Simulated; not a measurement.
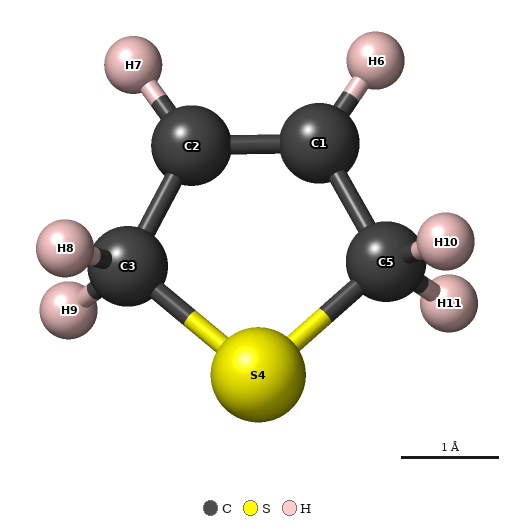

The input geometry (ball-and-stick view, seen at a tilt; atoms are numbered from 1 in the order of the input). Bond lengths as drawn: C–C 1.32 to 1.49 Å, C–H 1.08 to 1.09 Å and C–S 1.82 Å.

# Geometry relaxation, with input and output: C$_{4}$H$_{6}$S

- system: C$_{4}$H$_{6}$S (2,5-dihydrothiophene)
- method: MP2/6-31G*, RHF

The geometry comes from this level: PBE0-D4/def2-TZVP. Figures and captions count atoms from 1; the log counts them from 0 in places.

Input file:
```yaml
crystal:
  periodic: [false, false, false]
  atoms:
    - {symbol: C, position_ang: [0.296770, 1.008890, -0.199060]}
    - {symbol: C, position_ang: [0.410020, 0.329960, 0.931960]}
    - {symbol: C, position_ang: [-0.090630, -1.075180, 0.931040]}
    - {symbol: S, position_ang: [-0.722310, -1.370020, -0.750060]}
    - {symbol: C, position_ang: [-0.319610, 0.297940, -1.356520]}
    - {symbol: H, position_ang: [0.627710, 2.036170, -0.309910]}
    - {symbol: H, position_ang: [0.842390, 0.748930, 1.834540]}
    - {symbol: H, position_ang: [0.705260, -1.789120, 1.163490]}
    - {symbol: H, position_ang: [-0.890310, -1.220880, 1.663500]}
    - {symbol: H, position_ang: [0.368070, 0.232880, -2.205080]}
    - {symbol: H, position_ang: [-1.227380, 0.800440, -1.703890]}
basis:
  gaussian: {orbitals: "6-31G*"}
correlation: {method: mp2}
relax: {f_tol: 0.002}
output: {orbitals: {seedname: orbitals}}
```

Command:
```bash
dft run run.yaml --threads 1 --pin off --max-ram 3480MiB --events-out events.jsonl --progress --plain --runs-dir runs
```

What the program printed:
```
The last accepted step is kept in runs//last_step.txt (removed where the run ends without a failure and the disk answers)
Functional definition: HF
  name "HF"
  exchange = exact_x
  correlation = 0
these checks for a lower state are left out or cut short: cluster_reference
1040 factors; integrals over basis functions are off by at most 3.5e-4 eV
mean field evaluation 1: about -15030.9431 eV, gradient 2.4e1 eV
mean field evaluation 2: about -15031.0576 eV, gradient 2.4e1 eV
mean field evaluation 4: about -15033.0439 eV, gradient 2.8e0 eV
mean field evaluation 8: about -15033.0683 eV, gradient 1.3e-1 eV
mean field -15033.06836455 eV, -552.4550726173 hartree, gradient 5.0e-6 eV, S^2 0.000000; 0 other end points of the search recorded, 0 dependent functions left out
9 core orbitals not correlated: weight in the atoms' cores, before any rotation towards them, 1.000 or more for the frozen orbitals, at most 0.000 for the correlated occupied ones
reference -15033.06836455 eV, -552.4550726173 hartree; 14, 14 occupied and 68, 68 virtual orbitals, 1040 factors
second order -17.19764055 eV of doubles, -0.00000000 eV of singles
the calculation of the forces begins
relax step   1: F+E_penalty+E_count = -15050.26600510 eV  Δ(F+E_penalty+E_count) = +0.000e0 eV  max|allowed force component| = 6.895e-1 eV/Å  Δτ_max = 0.0000 Å  (50 SCF iters, accepted)
these checks for a lower state are left out or cut short: starts, cluster_reference, orbital_swaps, neighbouring_geometries, increment
1040 factors; integrals over basis functions are off by at most 3.6e-4 eV
mean field evaluation 16: about -15032.9445 eV, gradient 2.0e-3 eV
mean field -15033.06077668 eV, -552.4547937684 hartree, gradient 6.9e-7 eV, S^2 0.000000; 0 other end points of the search recorded, 0 dependent functions left out
9 core orbitals not correlated: weight in the atoms' cores, before any rotation towards them, 1.000 or more for the frozen orbitals, at most 0.000 for the correlated occupied ones
reference -15033.06077668 eV, -552.4547937684 hartree; 14, 14 occupied and 68, 68 virtual orbitals, 1040 factors
second order -17.21547662 eV of doubles, -0.00000000 eV of singles
the calculation of the forces begins
relax step   2: F+E_penalty+E_count = -15050.27625330 eV  Δ(F+E_penalty+E_count) = -1.025e-2 eV  max|allowed force component| = 1.283e-1 eV/Å  Δτ_max = 0.0096 Å  (47 SCF iters, accepted)
these checks for a lower state are left out or cut short: starts, cluster_reference, orbital_swaps, neighbouring_geometries, increment
1040 factors; integrals over basis functions are off by at most 3.6e-4 eV
mean field evaluation 32: about -15033.0568 eV, gradient 2.4e-6 eV
mean field -15033.05681295 eV, -552.4546481039 hartree, gradient 2.4e-6 eV, S^2 0.000000; 0 other end points of the search recorded, 0 dependent functions left out; unrestricted orbitals would lower it
9 core orbitals not correlated: weight in the atoms' cores, before any rotation towards them, 1.000 or more for the frozen orbitals, at most 0.000 for the correlated occupied ones
reference -15033.05681295 eV, -552.4546481039 hartree; 14, 14 occupied and 68, 68 virtual orbitals, 1040 factors
second order -17.22049254 eV of doubles, -0.00000000 eV of singles
the calculation of the forces begins
relax step   3: F+E_penalty+E_count = -15050.27730548 eV  Δ(F+E_penalty+E_count) = -1.052e-3 eV  max|allowed force component| = 2.878e-2 eV/Å  Δτ_max = 0.0033 Å  (36 SCF iters, accepted)
these checks for a lower state are left out or cut short: starts, cluster_reference, orbital_swaps, neighbouring_geometries, increment
1040 factors; integrals over basis functions are off by at most 3.6e-4 eV
mean field -15033.05730417 eV, -552.4546661560 hartree, gradient 2.8e-6 eV, S^2 0.000000; 0 other end points of the search recorded, 0 dependent functions left out
9 core orbitals not correlated: weight in the atoms' cores, before any rotation towards them, 1.000 or more for the frozen orbitals, at most 0.000 for the correlated occupied ones
reference -15033.05730417 eV, -552.4546661560 hartree; 14, 14 occupied and 68, 68 virtual orbitals, 1040 factors
second order -17.22003847 eV of doubles, -0.00000000 eV of singles
the calculation of the forces begins
relax step   4: F+E_penalty+E_count = -15050.27734264 eV  Δ(F+E_penalty+E_count) = -3.715e-5 eV  max|allowed force component| = 1.065e-2 eV/Å  Δτ_max = 0.0013 Å  (32 SCF iters, accepted)
these checks for a lower state are left out or cut short: starts, cluster_reference, orbital_swaps, neighbouring_geometries, increment
1040 factors; integrals over basis functions are off by at most 3.6e-4 eV
mean field -15033.05753958 eV, -552.4546748072 hartree, gradient 1.2e-6 eV, S^2 0.000000; 0 other end points of the search recorded, 0 dependent functions left out
9 core orbitals not correlated: weight in the atoms' cores, before any rotation towards them, 1.000 or more for the frozen orbitals, at most 0.000 for the correlated occupied ones
reference -15033.05753958 eV, -552.4546748072 hartree; 14, 14 occupied and 68, 68 virtual orbitals, 1040 factors
second order -17.21980738 eV of doubles, -0.00000000 eV of singles
the calculation of the forces begins
relax step   5: F+E_penalty+E_count = -15050.27734696 eV  Δ(F+E_penalty+E_count) = -4.327e-6 eV  max|allowed force component| = 2.238e-3 eV/Å  Δτ_max = 0.0004 Å  (32 SCF iters, accepted)
these checks for a lower state are left out or cut short: starts, cluster_reference, orbital_swaps, neighbouring_geometries, increment
1040 factors; integrals over basis functions are off by at most 3.6e-4 eV
mean field -15033.05754697 eV, -552.4546750787 hartree, gradient 2.9e-6 eV, S^2 0.000000; 0 other end points of the search recorded, 0 dependent functions left out
9 core orbitals not correlated: weight in the atoms' cores, before any rotation towards them, 1.000 or more for the frozen orbitals, at most 0.000 for the correlated occupied ones
reference -15033.05754697 eV, -552.4546750787 hartree; 14, 14 occupied and 68, 68 virtual orbitals, 1040 factors
second order -17.21980027 eV of doubles, -0.00000000 eV of singles
the calculation of the forces begins
relax step   6: F+E_penalty+E_count = -15050.27734724 eV  Δ(F+E_penalty+E_count) = -2.797e-7 eV  max|allowed force component| = 1.779e-4 eV/Å  Δτ_max = 0.0001 Å  (30 SCF iters, accepted)
these checks for a lower state are left out or cut short: cluster_reference
1040 factors; integrals over basis functions are off by at most 3.6e-4 eV
mean field evaluation 64: about -15032.8778 eV, gradient 6.9e0 eV
```

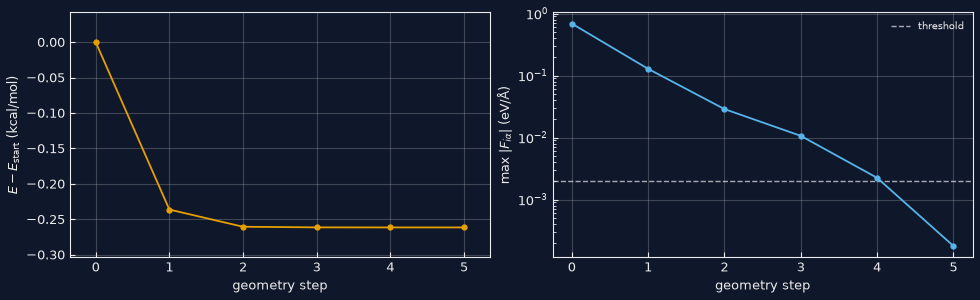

Progress of the relaxation, step by step (the first geometry is step 0 here and step 1 in the log). The largest moves after the best rigid fit, 0.013 Å, are those of S4, H6 and H7. Largest moves by element: H 0.013 Å, S 0.013 Å, C 0.009 Å. Among the contacts that change: C1–C2 1.324 → 1.337 Å, C3–S4 1.820 → 1.831 Å, C1–C5 1.492 → 1.500 Å. The energy falls by 0.26 kcal/mol in 5 geometry steps. The largest force component goes from 0.69 to 0.00018 eV/Å. (Atoms are counted from 1 in the order of the input.)

```
mean field -15033.05754697 eV, -552.4546750787 hartree, gradient 2.9e-6 eV, S^2 0.000000; 1 other end points of the search recorded, 0 dependent functions left out; unrestricted orbitals would lower it
9 core orbitals not correlated: weight in the atoms' cores, before any rotation towards them, 1.000 or more for the frozen orbitals, at most 0.000 for the correlated occupied ones
reference -15033.05754697 eV, -552.4546750787 hartree; 14, 14 occupied and 68, 68 virtual orbitals, 1040 factors
second order -17.21980027 eV of doubles, -0.00000000 eV of singles
the calculation of the forces begins
Total energy: -15050.27734724 eV, -553.0874910668 hartree
Atom 0 at     0.299008     1.017576    -0.201804 Å, force    -0.000008    -0.000074     0.000085 eV/Å
Atom 1 at     0.413356     0.331883     0.940522 Å, force    -0.000034     0.000042    -0.000100 eV/Å
Atom 2 at    -0.091525    -1.080903     0.934666 Å, force     0.000049     0.000145    -0.000087 eV/Å
Atom 3 at    -0.727750    -1.379972    -0.755493 Å, force    -0.000044     0.000041     0.000029 eV/Å
Atom 4 at    -0.321531     0.298332    -1.363064 Å, force     0.000073    -0.000003     0.000160 eV/Å
Atom 5 at     0.629193     2.046862    -0.317228 Å, force    -0.000054     0.000019    -0.000178 eV/Å
Atom 6 at     0.845840     0.747729     1.847057 Å, force    -0.000022    -0.000153     0.000105 eV/Å
Atom 7 at     0.706921    -1.793473     1.166419 Å, force     0.000009    -0.000004     0.000014 eV/Å
Atom 8 at    -0.892239    -1.224028     1.667718 Å, force     0.000014    -0.000023     0.000011 eV/Å
Atom 9 at     0.368890     0.233540    -2.210474 Å, force     0.000006     0.000011    -0.000011 eV/Å
Atom 10 at    -1.230183     0.802465    -1.708308 Å, force     0.000010    -0.000001    -0.000028 eV/Å
Dipole moment:     0.178495     0.338591     0.185375 e Å
Checks for a lower state left out: cluster_reference
```

Trajectory as extended XYZ (Å, eV, eV/Å), 6 frames, from step=1 to step=6:
```
11
Properties=species:S:1:pos:R:3:forces:R:3 step=1 energy=-15050.26600
C     0.2968    1.0089   -0.1991    0.0340   0.5315  -0.4966
C     0.4100    0.3300    0.9320    0.1524  -0.1796   0.6895
C    -0.0906   -1.0752    0.9310   -0.0364  -0.2085   0.1215
S    -0.7223   -1.3700   -0.7501   -0.1560  -0.2957  -0.1620
C    -0.3196    0.2979   -1.3565   -0.0722   0.0047  -0.2331
H     0.6277    2.0362   -0.3099    0.0209   0.0817  -0.0255
H     0.8424    0.7489    1.8345    0.0315   0.0181   0.0800
H     0.7053   -1.7891    1.1635    0.0386  -0.0099   0.0155
H    -0.8903   -1.2209    1.6635   -0.0221   0.0118   0.0343
H     0.3681    0.2329   -2.2051    0.0349   0.0123  -0.0212
H    -1.2274    0.8004   -1.7039   -0.0257   0.0335  -0.0024
11
Properties=species:S:1:pos:R:3:forces:R:3 step=2 energy=-15050.27625
C     0.2983    1.0151   -0.2016    0.0238   0.1195  -0.0589
C     0.4124    0.3308    0.9384    0.0429   0.0072   0.1283
C    -0.0917   -1.0789    0.9319    0.0024  -0.0812   0.1005
S    -0.7261   -1.3771   -0.7539   -0.0550  -0.1043  -0.0571
C    -0.3211    0.2968   -1.3600   -0.0192   0.0498  -0.1177
H     0.6288    2.0440   -0.3154    0.0021   0.0163  -0.0121
H     0.8449    0.7479    1.8438    0.0052  -0.0026   0.0195
H     0.7059   -1.7916    1.1660    0.0107  -0.0034  -0.0073
H    -0.8909   -1.2230    1.6664   -0.0124   0.0047  -0.0001
H     0.3681    0.2340   -2.2085    0.0112  -0.0070  -0.0013
H    -1.2285    0.8019   -1.7070   -0.0117   0.0011   0.0060
11
Properties=species:S:1:pos:R:3:forces:R:3 step=3 energy=-15050.27730
C     0.2989    1.0175   -0.2020    0.0043  -0.0060   0.0195
C     0.4133    0.3317    0.9406    0.0006   0.0147  -0.0148
C    -0.0917   -1.0810    0.9343    0.0086  -0.0014   0.0288
S    -0.7272   -1.3792   -0.7551   -0.0144  -0.0270  -0.0148
C    -0.3216    0.2979   -1.3630    0.0039   0.0254  -0.0157
H     0.6293    2.0468   -0.3171   -0.0012  -0.0012  -0.0021
H     0.8459    0.7478    1.8469   -0.0010  -0.0025   0.0001
H     0.7067   -1.7937    1.1670   -0.0021   0.0039  -0.0063
H    -0.8920   -1.2244    1.6680    0.0003   0.0030  -0.0072
H     0.3686    0.2339   -2.2109   -0.0007  -0.0039   0.0067
H    -1.2300    0.8026   -1.7088    0.0016  -0.0048   0.0058
11
Properties=species:S:1:pos:R:3:forces:R:3 step=4 energy=-15050.27734
C     0.2991    1.0177   -0.2018   -0.0012  -0.0059   0.0034
C     0.4134    0.3320    0.9406   -0.0021   0.0001  -0.0066
C    -0.0916   -1.0809    0.9344    0.0028  -0.0015   0.0106
S    -0.7278   -1.3802   -0.7556    0.0010   0.0019   0.0011
C    -0.3216    0.2981   -1.3629    0.0012   0.0088  -0.0067
H     0.6293    2.0470   -0.3171   -0.0008  -0.0007  -0.0019
H     0.8459    0.7479    1.8471   -0.0006  -0.0021   0.0004
H     0.7068   -1.7935    1.1664   -0.0014   0.0013  -0.0014
H    -0.8922   -1.2240    1.6676    0.0010   0.0004  -0.0021
H     0.3688    0.2335   -2.2104   -0.0011  -0.0007   0.0019
H    -1.2302    0.8024   -1.7082    0.0013  -0.0016   0.0012
11
Properties=species:S:1:pos:R:3:forces:R:3 step=5 energy=-15050.27735
C     0.2990    1.0176   -0.2018   -0.0001  -0.0005  -0.0002
C     0.4133    0.3319    0.9405   -0.0002  -0.0004  -0.0003
C    -0.0915   -1.0810    0.9347    0.0000   0.0016  -0.0018
S    -0.7277   -1.3800   -0.7555    0.0000   0.0002   0.0001
C    -0.3215    0.2984   -1.3631    0.0004  -0.0008   0.0022
H     0.6292    2.0468   -0.3172    0.0000   0.0003  -0.0001
H     0.8458    0.7477    1.8470    0.0001   0.0001   0.0003
H     0.7069   -1.7935    1.1665   -0.0002   0.0001  -0.0002
H    -0.8922   -1.2240    1.6678    0.0001  -0.0001  -0.0003
H     0.3689    0.2336   -2.2105   -0.0002  -0.0001   0.0002
H    -1.2302    0.8025   -1.7084    0.0001  -0.0003   0.0000
11
Properties=species:S:1:pos:R:3:forces:R:3 step=6 energy=-15050.27735
C     0.2990    1.0176   -0.2018    0.0000  -0.0001   0.0001
C     0.4134    0.3319    0.9405    0.0000   0.0000  -0.0001
C    -0.0915   -1.0809    0.9347    0.0000   0.0001  -0.0001
S    -0.7278   -1.3800   -0.7555    0.0000   0.0000   0.0000
C    -0.3215    0.2983   -1.3631    0.0001   0.0000   0.0002
H     0.6292    2.0469   -0.3172   -0.0001   0.0000  -0.0002
H     0.8458    0.7477    1.8471    0.0000  -0.0002   0.0001
H     0.7069   -1.7935    1.1664    0.0000   0.0000   0.0000
H    -0.8922   -1.2240    1.6677    0.0000   0.0000   0.0000
H     0.3689    0.2335   -2.2105    0.0000   0.0000   0.0000
H    -1.2302    0.8025   -1.7083    0.0000   0.0000   0.0000
```

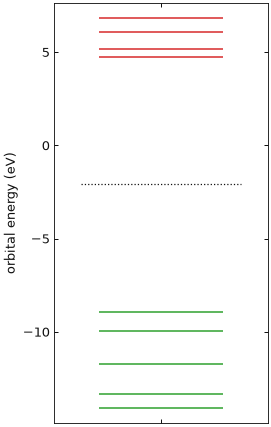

Orbital energies near the frontier (SCF reference); the dotted line parts filled from empty levels, and levels within 0.02 eV of each other stand side by side. Highest filled −8.92 eV, lowest empty 4.75 eV, 13.67 eV apart.

Summary:

```json
{"quantity": "outcome", "value": "converged"}
{"quantity": "total energy", "value": "−553.087491 hartree"}
{"quantity": "SCF energy", "value": "−552.454675 hartree"}
{"quantity": "MP2 energy", "value": "−553.087491 hartree"}
{"quantity": "correlation energy", "value": "−0.632816 hartree"}
{"quantity": "basis functions", "value": "91"}
{"quantity": "largest force", "value": "0.000 eV/Å"}
{"quantity": "SCF solution under orbital rotations", "value": "stable within restricted orbitals"}
{"quantity": "HOMO of the SCF reference", "value": "−8.92 eV"}
{"quantity": "LUMO of the SCF reference", "value": "4.75 eV"}
{"quantity": "hardware", "value": "1 thread of Arm Neoverse V2, 24 GiB of memory available, shared host"}
{"quantity": "wall time", "value": "25 s"}
{"quantity": "peak memory", "value": "0.21 GiB"}
```
